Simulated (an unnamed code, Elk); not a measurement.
# Dielectric function and optical constants of KTlSO (model structure)

Aim: the dielectric function of KTlSO (model structure), and the optical constants that follow from it. The cell was made here by substitution or stacking, whether or not such a phase is known. It was built so: 1 of the 2 O atoms of the cell replaced by S in the R-3m structure of KTlO2. The cell is first relaxed with the unnamed code.

Calculated with Elk 11.2.3 (patched build); DFT, PBE, all-electron APW+lo, Dirac cores, scalar-relativistic bands, independent-particle optical response without local fields.

## Step 1: Set-up

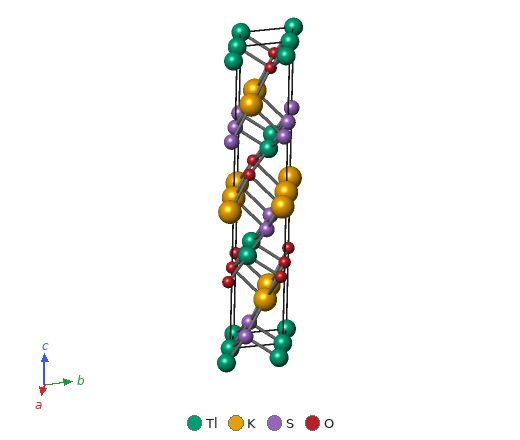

The starting structure, seen slightly off an axis (thallium teal, potassium orange, sulfur purple, oxygen red). 2×1×1 cells are drawn. This picture shows the conventional cell, with its axes. Bonds to atoms that aren't drawn are left out. Some periodic images of atoms are drawn too.

As a file:

```cif
data_structure
_symmetry_space_group_name_H-M 'R3m:H'
_symmetry_Int_Tables_number 160
_cell_length_a 3.7061
_cell_length_b 3.7061
_cell_length_c 19.6454
_cell_angle_alpha 90.000
_cell_angle_beta 90.000
_cell_angle_gamma 120.000
_cell_volume 233.68
loop_
_atom_site_label
_atom_site_type_symbol
_atom_site_symmetry_multiplicity
_atom_site_Wyckoff_symbol
_atom_site_fract_x
_atom_site_fract_y
_atom_site_fract_z
_atom_site_occupancy
Tl1 Tl 3 a 0.00000 0.00000 0.00000 1
K1 K 3 a 0.33333 0.66667 0.16667 1
S1 S 3 a 0.66667 0.33333 0.06542 1
O1 O 3 a 0.00000 0.00000 0.26792 1
```

## Step 2: Relaxation

The structure was built or cut out here, so it is relaxed before any spectrum is computed.

This step: DFT, PBE, plane-wave PAW, default files, scalar-relativistic, relaxation (unnamed code).

File input.yaml:

```yaml
crystal:
  lattice:
    - [1.8530316297, 1.0698483102, 6.5484663]
    - [-1.8530316297, 1.0698483102, 6.5484663]
    - [0.0, -2.1396966204, 6.5484663]
  atoms:
    - { symbol: Tl, position: [0.0, 0.0, 0.0] }
    - { symbol: K, position: [0.5, 0.5, 0.5] }
    - { symbol: S, position: [0.26791574, 0.26791574, 0.26791574] }
    - { symbol: O, position: [0.73208426, 0.73208426, 0.73208426] }
kpoints:
  mp_grid: { grid: [7, 7, 7] }
scf:
  occupations: { method: fermi_dirac, width: 0.05 }
hamiltonian:
  xc: pbe
output:
  forces: true
  stress: true
relax:
  f_tol: 0.02
  max_steps: 50
  cell: {}
```

Started as:

```
dft run input.yaml --threads 4 --pin off --max-ram 8192MiB --backend cpu --events-out ev --progress --plain --runs-dir out
```

Numbers of over 12 decimals in the logs are rounded to 6 here.

Output:

```text
basis.fft_grid_basis auto: the FFT boxes are laid along the combinations [[1, 0, -1], [0, 1, -1], [0, 0, 1]] of the cell's own vectors, 3.706, 3.706 and 6.889 Å long. The dense box has 25×25×48 points. Along the cell's own vectors, as sized, it would have 48×48×48, 3.69 times as many. Of the 6 symmetry operations that the crystal satisfies within crystal.symmetry.tolerance (time reversal apart; of a slab, those that  [...]
Engine: dft, aarch64-unknown-linux-gnu
Pseudopotentials: kind: paw
Pseudopotential: Tl, paw, valence charge 13, recommended cutoff 420 eV (normal), Tl.paw
Pseudopotential: K, paw, valence charge 9, recommended cutoff 420 eV (normal), K.paw
Pseudopotential: S, paw, valence charge 6, recommended cutoff 420 eV (normal), S.paw
Pseudopotential: O, paw, valence charge 6, recommended cutoff 420 eV (normal), O.paw
Functional definition: PBE
  parameter kappa = 0.804
  parameter beta = 0.066725
  exchange = pbe_x(kappa = kappa, mu = beta*pi^2/3)
  correlation = pbe_c(beta = beta)
Crystal: 4 atoms, lattice volume = 77.893 Å³
Basis set: ecut = 420 eV, 1533 PW (Γ), FFT grids on a1−a3, a2−a3, a3, exchange–correlation on 50×50×96 points (8 copies of the dense FFT grid, shifted against one another)
Bands: 21, of which v1, the nominal top of the filled ones, is band 17 counted from 1 (16 counted from 0)
Symmetry: 6 space group operations
Space group: R3m (ITA 160), of the structure as read, at distance tolerance 4.3e-5 Å
k-points: 44 of 343 (time reversal used)
Non-local potential: Tl, projectors of the file, l = 0: 2, l = 1: 2, l = 2: 2, l = 3: 1
Non-local potential: K, projectors of the file, l = 0: 3, l = 1: 2, l = 2: 2
Non-local potential: S, projectors of the file, l = 0: 2, l = 1: 2, l = 2: 2
Non-local potential: O, projectors of the file, l = 0: 2, l = 1: 2, l = 2: 1
PAW form: soft (Blöchl's): semilocal exchange-correlation on the pseudo side does not see the compensation charge
PAW one-centre angular grid: Tl, 590 points (default); XC on 64 Gauss nodes
PAW one-centre angular grid: K, 110 points (default); XC on 64 Gauss nodes
PAW one-centre angular grid: S, 110 points (default); XC on 64 Gauss nodes
PAW one-centre angular grid: O, 110 points (default); XC on 64 Gauss nodes
Initial density: superposition of atomic densities (neutral atoms: chi_scale 0, normalization atom), corrected by the library's trained network
Initial wavefunctions: pseudopotential atomic-orbital guess
Functional: x = pbe(κ = 0.804, μ = 0.219515), c = pbe(β = 0.066725)
SCF iter   1: F=—  HF=-14451.152951 eV  |F-HF|=—  |Δ(HF+E_count)|=         —  Δρ=3.52e-3  dr2=1.15e-2  ethr=1.77e-3  ⟨swp⟩=6.5  Hψ=5160  notcnv=0
preconditioner: auto → Resta (q_TF=auto, 2.376 Å⁻¹)  ε∞=4.3  [insulator: Δε(μ)=1.125 eV  Ē_g=13.111 eV  σ=0.050 eV  W_gap=1.00  n_scr=22 (ndim 8)  ℏωp=23.8 eV  f_vac=0.035  D(μ)=0.00/eV (n_scr^D=0)  ε∞_Penn≈4.3]
SCF iter   2: F=—  HF=-14451.149429 eV  |F-HF|=—  |Δ(HF+E_count)|=   3.52e-3  Δρ=1.72e-3  dr2=2.29e-3  ethr=3.37e-5  ⟨swp⟩=1.3  Hψ=1327  notcnv=0
SCF iter   3: F=—  HF=-14451.148895 eV  |F-HF|=—  |Δ(HF+E_count)|=   5.35e-4  Δρ=3.28e-4  dr2=1.25e-4  ethr=6.74e-6  ⟨swp⟩=2.0  Hψ=1146  notcnv=0
SCF iter   4: F=—  HF=-14451.148896 eV  |F-HF|=—  |Δ(HF+E_count)|=   1.89e-6  Δρ=3.29e-4  dr2=9.15e-5  ethr=3.67e-7  ⟨swp⟩=2.0  Hψ=1628  notcnv=0
SCF iter   5: F=—  HF=-14451.148879 eV  |F-HF|=—  |Δ(HF+E_count)|=   1.72e-5  Δρ=1.12e-4  dr2=1.04e-5  ethr=2.69e-7  ⟨swp⟩=2.0  Hψ=1500  notcnv=0
SCF iter   6: F=—  HF=-14451.148880 eV  |F-HF|=—  |Δ(HF+E_count)|=   1.23e-6  Δρ=2.71e-5  dr2=6.35e-7  ethr=3.07e-8  ⟨swp⟩=2.0  Hψ=1124  notcnv=0
SCF iter   7: F=-14451.148881 eV  HF=-14451.148881 eV  |F-HF|=3.21e-8  |Δ(HF+E_count)|=   5.29e-7  Δρ=4.50e-6  dr2=1.92e-8  ethr=2.94e-10  ⟨swp⟩=4.6  Hψ=3403  notcnv=0
SCF 1 converged in 7 iterations: F = -14451.148881 eV  dr2 = 1.92e-8
  greatest PAW one-centre occupation: 0.988 electrons in one spin orbital (limit 2), on the K atom at site 1 (counted from 0), in its partial waves of l = 0
relax step   1: F+E_penalty+E_count = -14451.14888098 eV  Δ(F+E_penalty+E_count) = +0.000e0 eV  max|allowed force component| = 3.060e0 eV/Å  Δτ_max = 0.0000 Å  P = +8.318 GPa  Ω = 77.893 Å³  (7 SCF iters, dr2 threshold 1.00e-7 eV, accepted)
Crystal: 4 atoms, lattice volume = 81.168 Å³
Basis set: ecut = 420 eV, 1571 PW (Γ), FFT grids on a1−a3, a2−a3, a3, exchange–correlation on 50×50×96 points (8 copies of the dense FFT grid, shifted against one another)
Initial density: handed on by an earlier stage of this run
Initial wavefunctions: those handed on with the density
iter 1 solved again at ethr=1.17e-3 eV; its pass at ethr=3.10e-3 eV (dr2=3.97e-1 eV) is discarded
SCF iter   1: F=—  HF=-14451.837553 eV  |F-HF|=—  |Δ(HF+E_count)|=         —  Δρ=2.09e-2  dr2=3.97e-1  ethr=1.17e-3  ⟨swp⟩=1.0  Hψ=5864  notcnv=0
preconditioner: auto → Resta (q_TF=auto, 2.360 Å⁻¹)  ε∞=4.2  [insulator: Δε(μ)=0.226 eV  Ē_g=13.019 eV  σ=0.050 eV  W_gap=0.65  n_scr=22 (ndim 8)  ℏωp=23.3 eV  f_vac=0.036  D(μ)=0.11/eV (n_scr^D=0)  ε∞_Penn≈4.2]
SCF iter   2: F=—  HF=-14451.735421 eV  |F-HF|=—  |Δ(HF+E_count)|=   1.02e-1  Δρ=8.77e-3  dr2=4.76e-2  ethr=1.17e-3  ⟨swp⟩=2.1  Hψ=1554  notcnv=0
SCF iter   3: F=—  HF=-14451.727054 eV  |F-HF|=—  |Δ(HF+E_count)|=   8.37e-3  Δρ=5.72e-3  dr2=2.52e-2  ethr=1.40e-4  ⟨swp⟩=2.0  Hψ=1966  notcnv=0
SCF iter   4: F=—  HF=-14451.723589 eV  |F-HF|=—  |Δ(HF+E_count)|=   3.46e-3  Δρ=1.45e-3  dr2=1.87e-3  ethr=7.40e-5  ⟨swp⟩=2.1  Hψ=1339  notcnv=0
SCF iter   5: F=—  HF=-14451.723808 eV  |F-HF|=—  |Δ(HF+E_count)|=   2.19e-4  Δρ=3.07e-4  dr2=1.09e-4  ethr=5.50e-6  ⟨swp⟩=2.3  Hψ=1329  notcnv=0
SCF iter   6: F=—  HF=-14451.723812 eV  |F-HF|=—  |Δ(HF+E_count)|=   4.22e-6  Δρ=1.05e-4  dr2=9.60e-6  ethr=3.22e-7  ⟨swp⟩=2.1  Hψ=1388  notcnv=0
SCF iter   7: F=—  HF=-14451.723823 eV  |F-HF|=—  |Δ(HF+E_count)|=   1.09e-5  Δρ=2.25e-5  dr2=4.99e-7  ethr=2.82e-8  ⟨swp⟩=2.4  Hψ=1597  notcnv=0
SCF iter   8: F=-14451.723824 eV  HF=-14451.723823 eV  |F-HF|=4.17e-8  |Δ(HF+E_count)|=   3.53e-7  Δρ=6.47e-6  dr2=5.13e-8  ethr=1.18e-9  ⟨swp⟩=4.0  Hψ=3131  notcnv=0
SCF 2 converged in 8 iterations: F = -14451.723824 eV  dr2 = 5.13e-8
relax step   2: F+E_penalty+E_count = -14451.72382354 eV  Δ(F+E_penalty+E_count) = -5.749e-1 eV  max|allowed force component| = 3.583e-1 eV/Å  Δτ_max = 0.1908 Å  P = +2.230 GPa  Ω = 81.168 Å³  energy of the carried Pulay correction = -3.666e-3 eV  (8 SCF iters, dr2 threshold 4.00e-7 eV, accepted)
Crystal: 4 atoms, lattice volume = 83.541 Å³
Basis set: ecut = 420 eV, 1655 PW (Γ), FFT grids on a1−a3, a2−a3, a3, exchange–correlation on 50×50×96 points (8 copies of the dense FFT grid, shifted against one another)
iter 1 solved again at ethr=2.22e-4 eV; its pass at ethr=3.10e-3 eV (dr2=7.55e-2 eV) is discarded
SCF iter   1: F=—  HF=-14451.773384 eV  |F-HF|=—  |Δ(HF+E_count)|=         —  Δρ=5.52e-3  dr2=7.42e-2  ethr=2.22e-4  ⟨swp⟩=1.0  Hψ=5617  notcnv=0
preconditioner: auto → Resta (q_TF=auto, 2.349 Å⁻¹)  ε∞=4.2  [insulator: Δε(μ)=0.217 eV  Ē_g=12.862 eV  σ=0.050 eV  W_gap=0.78  n_scr=22 (ndim 8)  ℏωp=23.0 eV  f_vac=0.038  D(μ)=0.14/eV (n_scr^D=0)  ε∞_Penn≈4.2]
SCF iter   2: F=—  HF=-14451.762206 eV  |F-HF|=—  |Δ(HF+E_count)|=   1.12e-2  Δρ=4.32e-3  dr2=1.54e-2  ethr=2.18e-4  ⟨swp⟩=2.2  Hψ=1340  notcnv=0
SCF iter   3: F=—  HF=-14451.759640 eV  |F-HF|=—  |Δ(HF+E_count)|=   2.57e-3  Δρ=1.45e-3  dr2=4.02e-3  ethr=4.53e-5  ⟨swp⟩=2.0  Hψ=1770  notcnv=0
SCF iter   4: F=—  HF=-14451.759053 eV  |F-HF|=—  |Δ(HF+E_count)|=   5.87e-4  Δρ=6.12e-4  dr2=9.43e-4  ethr=1.18e-5  ⟨swp⟩=1.0  Hψ=964  notcnv=0
SCF iter   5: F=—  HF=-14451.758887 eV  |F-HF|=—  |Δ(HF+E_count)|=   1.66e-4  Δρ=1.49e-4  dr2=4.98e-5  ethr=2.77e-6  ⟨swp⟩=2.3  Hψ=1220  notcnv=0
SCF iter   6: F=—  HF=-14451.758867 eV  |F-HF|=—  |Δ(HF+E_count)|=   2.00e-5  Δρ=3.56e-5  dr2=1.76e-6  ethr=1.47e-7  ⟨swp⟩=2.1  Hψ=1596  notcnv=0
SCF iter   7: F=-14451.758868 eV  HF=-14451.758868 eV  |F-HF|=3.71e-8  |Δ(HF+E_count)|=   1.12e-6  Δρ=6.31e-6  dr2=5.15e-8  ethr=1.18e-9  ⟨swp⟩=4.0  Hψ=3273  notcnv=0
SCF 3 converged in 7 iterations: F = -14451.758868 eV  dr2 = 5.15e-8
relax step   3: F+E_penalty+E_count = -14451.75886819 eV  Δ(F+E_penalty+E_count) = -3.504e-2 eV  max|allowed force component| = 2.701e-1 eV/Å  Δτ_max = 0.0498 Å  P = +0.521 GPa  Ω = 83.541 Å³  energy of the carried Pulay correction = -6.230e-3 eV  (7 SCF iters, dr2 threshold 4.00e-7 eV, accepted)
[...]
relax step   4: F+E_penalty+E_count = -14451.76854811 eV  Δ(F+E_penalty+E_count) = -9.680e-3 eV  max|allowed force component| = 6.578e-2 eV/Å  Δτ_max = 0.0338 Å  P = -0.127 GPa  Ω = 84.261 Å³  energy of the carried Pulay correction = -6.992e-3 eV  (6 SCF iters, dr2 threshold 4.00e-7 eV, accepted)
[...]
relax step   5: F+E_penalty+E_count = -14451.77026544 eV  Δ(F+E_penalty+E_count) = -1.717e-3 eV  max|allowed force component| = 1.695e-2 eV/Å  Δτ_max = 0.0235 Å  P = +0.040 GPa  Ω = 84.090 Å³  energy of the carried Pulay correction = -6.812e-3 eV  (7 SCF iters, dr2 threshold 2.70e-7 eV, accepted)
[...]
relax step   6: F+E_penalty+E_count = -14451.77026355 eV  Δ(F+E_penalty+E_count) = +1.894e-6 eV  max|allowed force component| = 2.881e-3 eV/Å  Δτ_max = 0.0027 Å  P = +0.010 GPa  Ω = 84.127 Å³  energy of the carried Pulay correction = -6.851e-3 eV  (6 SCF iters, dr2 threshold 8.16e-9 eV, accepted)
[...]
relax step   7: F+E_penalty+E_count = -14451.78028126 eV  Δ(F+E_penalty+E_count) = -1.002e-2 eV  max|allowed force component| = 2.692e-3 eV/Å  Δτ_max = 0.0000 Å  P = +0.173 GPa  Ω = 84.127 Å³  stress off target by 2.22e-1 GPa  SCF on the basis re-selected at this cell (its energy is not comparable with the rows above)  (7 SCF iters)
[...]
relax step   8: F+E_penalty+E_count = -14451.78018004 eV  Δ(F+E_penalty+E_count) = +1.012e-4 eV  max|allowed force component| = 5.256e-3 eV/Å  Δτ_max = 0.0033 Å  P = +0.032 GPa  Ω = 84.408 Å³  energy of the carried Pulay correction = -2.965e-4 eV  (6 SCF iters, dr2 threshold 1.23e-7 eV, accepted)
[...]
relax step   9: F+E_penalty+E_count = -14451.78014026 eV  Δ(F+E_penalty+E_count) = +3.978e-5 eV  max|allowed force component| = 2.592e-4 eV/Å  Δτ_max = 0.0002 Å  P = +0.001 GPa  Ω = 84.451 Å³  energy of the carried Pulay correction = -3.446e-4 eV  (5 SCF iters, dr2 threshold 7.17e-9 eV, accepted)
iter 1 solved again at ethr=4.59e-8 eV; its pass at ethr=3.10e-3 eV (dr2=1.56e-5 eV) is discarded
SCF iter   1: F=—  HF=-14451.780472 eV  |F-HF|=—  |Δ(HF+E_count)|=         —  Δρ=2.89e-5  dr2=4.62e-8  ethr=4.59e-8  ⟨swp⟩=3.2  Hψ=7308  notcnv=0
preconditioner: auto → Resta (q_TF=auto, 2.344 Å⁻¹)  ε∞=4.2  [insulator: Δε(μ)=0.199 eV  Ē_g=12.792 eV  σ=0.050 eV  W_gap=0.59  n_scr=22 (ndim 8)  ℏωp=22.9 eV  f_vac=0.040  D(μ)=0.07/eV (n_scr^D=0)  ε∞_Penn≈4.2]
SCF iter   2: F=—  HF=-14451.780446 eV  |F-HF|=—  |Δ(HF+E_count)|=   2.64e-5  Δρ=1.48e-5  dr2=3.15e-8  ethr=1.36e-10  ⟨swp⟩=2.0  Hψ=1668  notcnv=0
SCF iter   3: F=—  HF=-14451.780449 eV  |F-HF|=—  |Δ(HF+E_count)|=   2.69e-6  Δρ=7.71e-6  dr2=1.26e-8  ethr=9.26e-11  ⟨swp⟩=2.0  Hψ=1135  notcnv=0
SCF iter   4: F=—  HF=-14451.780449 eV  |F-HF|=—  |Δ(HF+E_count)|=   7.33e-7  Δρ=5.07e-7  dr2=1.90e-10  ethr=3.71e-11  ⟨swp⟩=2.0  Hψ=1615  notcnv=0
SCF iter   5: F=—  HF=-14451.780449 eV  |F-HF|=—  |Δ(HF+E_count)|=  2.36e-10  Δρ=2.16e-7  dr2=4.27e-11  ethr=1.00e-12  ⟨swp⟩=4.0  Hψ=3260  notcnv=0
SCF iter   6: F=-14451.780449 eV  HF=-14451.780449 eV  |F-HF|=9.09e-12  |Δ(HF+E_count)|=  2.76e-10  Δρ=3.97e-8  dr2=1.36e-12  ethr=1.00e-12  ⟨swp⟩=4.0  Hψ=3254  notcnv=0
SCF 10 converged in 6 iterations: F = -14451.780449 eV  dr2 = 1.36e-12
relax step  10: F+E_penalty+E_count = -14451.78044927 eV  Δ(F+E_penalty+E_count) = -3.090e-4 eV  max|allowed force component| = 2.334e-4 eV/Å  Δτ_max = 0.0000 Å  P = +0.004 GPa  Ω = 84.451 Å³  stress off target by 8.97e-3 GPa  SCF on the basis re-selected at this cell (its energy is not comparable with the rows above)  (6 SCF iters)
basis re-selected at this cell: Δ(F+E_penalty+E_count) = -3.090e-4 eV, ΔP = +0.003 GPa vs the last step (what re-selecting the basis moved, of the pressure what is left beyond the Pulay correction that the steps carried, after the strain that the cell walked since its last selection, with what the two solves' SCF thresholds leave and, on support functions, any second-order correction that the steps lacked; it is no m [...]
SCF converged after 6 iterations
Free energy (F): -14451.780449 eV
Harris-Foulkes:  -14451.780449 eV  (|F-HF|=9.09e-12)
Internal energy: -14451.779613 eV  (E = F + TS)
E sigma→0 (E₀):  -14451.780031 eV
Entropy (-TS):   -0.000836 eV (-0.209 meV/atom)
Fermi energy:    6.621235 eV
--- Per-component energies (eV) ---
  E_band       = -99.845032
  E_kinetic    = 872.633679
  E_local      = -2129.415665  (includes V_loc(G=0)·N_el)
  E_nonlocal   = 407.979377
  E_hartree    = 793.844889
  E_xc         = -533.600053
  E_vxc        = -485.013279  (∫ρ·V_xc dr)
  E_paw        = -11711.697024  (= ΣΔE_a)
  E_vpaw       = -353.721302  (= ΣTr[D̂ρ^β])
  E_aug_tail   = 0.002371  (compensation charges beyond the density's cutoff)
  E_ewald      = -2151.527188
  E_smearing   = -0.000836  (= −TS)
  E_closure    = -0.000000  (closes the sum)
  Σ components = -14451.780449   (vs F -14451.780449, Δ=0.00e0)
--- Forces (eV/Å), atoms counted from 1 ---
  atom   1  Tl    -0.00000000     0.00000000    -0.00008883
  atom   2  K      0.00000000    -0.00000000     0.00013789
  atom   3  S      0.00000000     0.00000000    -0.00023325
  atom   4  O     -0.00000000    -0.00000000     0.00018497
  max |Σ_I F_I| component: 7.85e-7 eV/Å
--- Stress (GPa, compression-positive) ---
        0.001125       0.000000       0.000000
        0.000000       0.001125      -0.000000
        0.000000      -0.000000       0.008969
  P = ⅓ Tr σ = 0.0037 GPa (0.037 kbar)
--- Relaxed structure (8 steps of the walk, 8 accepted, 2 SCFs on fresh bases) ---
  F+E_penalty+E_count = -14451.78044927 eV   max|allowed force component| = 2.334e-4 eV/Å   (the final SCF, on the basis selected at the relaxed cell)
  cell:  # Å, volume = 84.4514 Å³
    - [1.893520, 1.093224, 6.799490]
    - [-1.893520, 1.093224, 6.799490]
    - [-1.4584872132906643e-17, -2.186449, 6.799490]
  atoms:
    - { symbol: Tl, position: [0.010111, 0.010111, 0.010111] }
    - { symbol: K, position: [0.485694, 0.485694, 0.485694] }
    - { symbol: S, position: [0.268564, 0.268564, 0.268564] }
    - { symbol: O, position: [0.735631, 0.735631, 0.735631] }
```

The job ended after 15 s (4 threads of Arm Neoverse V2, shared host; peak memory 0.47 GiB).

The steps of the relaxation:

```tsv
step	energy less that of the first step (eV)	largest force component (eV/Å)	pressure (GPa)	volume (Å³)
1	0.0000	3.0601	8.32	77.89
2	-0.5749	0.3583	2.23	81.17
3	-0.6100	0.2701	0.52	83.54
4	-0.6197	0.0658	-0.13	84.26
5	-0.6214	0.0170	0.04	84.09
6	-0.6214	0.0029	0.01	84.13
7*	-0.6314	0.0027	0.17	84.13
8	-0.6313	0.0053	0.03	84.41
9	-0.6313	0.0003	0.00	84.45
10*	-0.6316	0.0002	0.00	84.45
```

Relaxation steps marked * repeat the geometry before them on a plane-wave basis chosen anew for their cell, so energy and pressure can jump there.

Forces are held to the 6 operations that the run works with; a distortion that breaks them can't arise in this run.

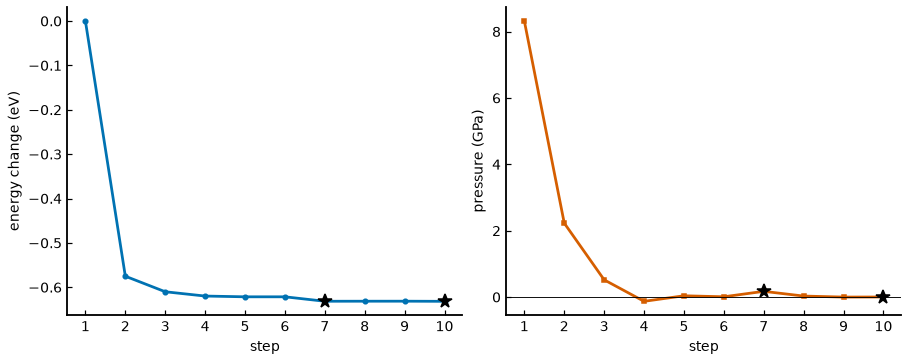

Energy and pressure along the relaxation. Stars mark steps on a basis chosen anew.

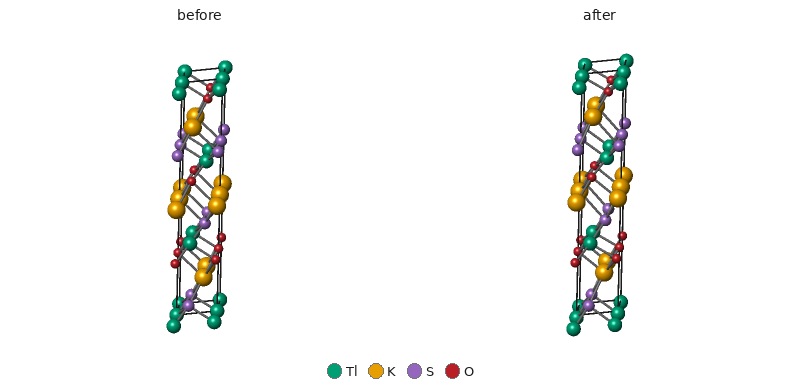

Before and after, at one scale. Bonds to atoms that aren't drawn are left out.

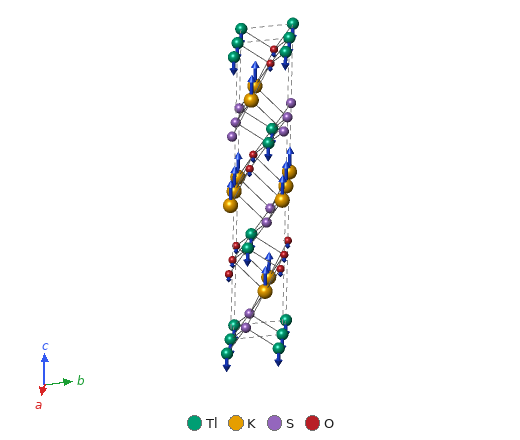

Displacements in the relaxation, exaggerated, measured against the changing cell; the longest in the cell stands for 0.29 Å. Bonds to atoms that aren't drawn are left out. 2×1×1 conventional cells are drawn. Some periodic images of atoms are drawn too.

```tsv
conventional cell, symmetrised	before	after	change
a (Å)	3.706	3.787	+2.2 %
b (Å)	3.706	3.787	+2.2 %
c (Å)	19.645	20.398	+3.8 %
volume (Å³/atom)	19.47	21.11	+8.4 %
```

The atoms that moved most (Å, as changes of fractional coordinates times the final cell):

```tsv
atom	dx	dy	dz	length
K2	0.000	0.000	-0.292	0.292
Tl1	0.000	0.000	0.206	0.206
O4	0.000	0.000	0.072	0.072
S3	0.000	0.000	0.013	0.013
```

The relaxation ends with a largest force component of 2.3e-4 eV/Å and a pressure of 0.00 GPa.

[end of part 1 of 2]

[Machine, clock and banner lines and Python warnings are left out of the logs.]

[Logs are printed without paths, hosts, clocks, repeated set-up lines and the standing remarks that a program may print on its own settings, such as how far it seeks lower states.]

[Hosts, paths, dates, database ids (printed as entryN), source tags and the programs' standing remarks are cut or masked in the printed files.]
